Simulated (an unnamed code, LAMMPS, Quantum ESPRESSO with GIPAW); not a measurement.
# Reading the 27Al spectrum of a model aluminosilicate glass

The model is an aluminosilicate glass of 35 atoms, Si4Al6Ca4O21, relaxed by DFT. Its 27Al parameters were calculated by GIPAW (PBE, shifts against aqueous Al3+), field gradients by PAW.

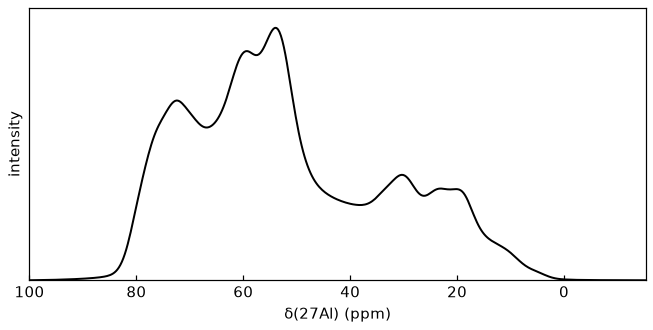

Simulated spectrum: 27Al fast MAS, 20 T (222.1 MHz), central transition to second order, lines broadened by 4 ppm; rigid lattice, with dipolar and J couplings and satellite transitions left out. Well-separated maxima, weaker and overlapping ones left out (ppm: height): 72.5: 0.71, 54.1: 1.00, 30.4: 0.42.

```
line  δ_iso (ppm)  span on the shift scale (ppm)  |C_Q| (MHz)   η_Q
   1         81.7                           63.3         7.38  0.46
   2         76.1                           88.5        11.22  0.90
   3         74.3                           84.7        10.90  0.89
   4         71.0                           64.4         8.22  0.83
   5         61.0                          108.5        12.95  0.10
   6         35.3                           48.1         9.86  0.65
```

**Question.** What surrounds the Al atoms behind each line?

In the model: Al[4]: lines 1, 2, 3, 4, 5; Al[5]: line 6. The classes stand apart in shift or in quadrupolar coupling.

```
atom  surroundings                                                   further  mean bond (Å)  bridge angle (°)  δ_iso (ppm)
 Al5         Al[4]                                           next 3 Al, 1 Si          1.787               128         81.7
Al10         Al[4]                  next 3 Al, 1 Si (an anion bridges three)          1.791               122         76.1
 Al8         Al[4]  next 2 Al, 2 Si (an anion bridges three) (a shared edge)          1.761               127         74.3
 Al6         Al[4]                                           next 1 Al, 3 Si          1.750               136         71.0
 Al7         Al[4]                  next 1 Al, 3 Si (an anion bridges three)          1.816               136         61.0
 Al9         Al[5]  next 2 Al, 3 Si (an anion bridges three) (a shared edge)          1.900               122         35.3
```

Higher coordination shields Al: the mean shift drops by 37 ppm for each further neighbour, judged on single atoms in some classes. The shares of structural units belong to this one small cell, cooled at 100 K/ps, and are not those of a real glass; strain and the lack of motion tend to raise C_Q of tetrahedral and modifier sites. Non-bridging oxygen on aluminium is rare in real glasses unless modifiers are in large excess, and a fast quench makes more of it. The cell's shape was held, which leaves principal stresses that differ by up to 6.9 GPa. In tests on four oxide crystals this set-up gave field gradients 4 to 9 % above those of a second PAW code at oxygen, and 6 % below at Al in corundum. The response used a single k-point, (¼, ¼, ¼). In tests on three oxide cells of about 25 atoms that left errors of 1 to 3.5 ppm on Si and Al, under 1 ppm on B, Li and H and 5 to 12 ppm on O (r.m.s., against a shifted 2×2×2 mesh); other nuclei were not tested. Spans missed by up to 10 ppm on Si and Al and by tens of ppm on O, so none are given for anions. The reference line of 27Al has a scatter of 4.1 ppm.

Measured cost of this study's runs, whether or not they are used above (Ca4Al6Si4O21, 35 atoms), on shared hosts:

| program | run | level | k-mesh | cutoff | hardware | wall time |
| --- | --- | --- | --- | --- | --- | --- |
| unnamed code | cell relaxation | PBE | 1×1×1 | 420 eV | 4 threads of Arm Neoverse V1 | 19 s |
| unnamed code | SCF and fields at the nuclei | PBE | 2×2×2 | 420 eV | 2 threads of Intel Xeon at 2.30GHz | 19 s |

Each time is that of one step. Some steps read the files of earlier runs, which need not all be listed here.

[Logs are printed without paths, hosts, clocks, repeated set-up lines and the standing remarks that a program may print on its own settings, such as how far it seeks lower states.]

[Hosts, paths, dates, database ids (printed as entryN), source tags and the programs' standing remarks are cut or masked in the printed files.]

[Where a shifted k mesh is named, it is that of the shielding runs; field gradients and relaxations by the unnamed code can have run on the unshifted mesh.]

[This study's Quantum ESPRESSO runs used a patched development version (8.0dev).]
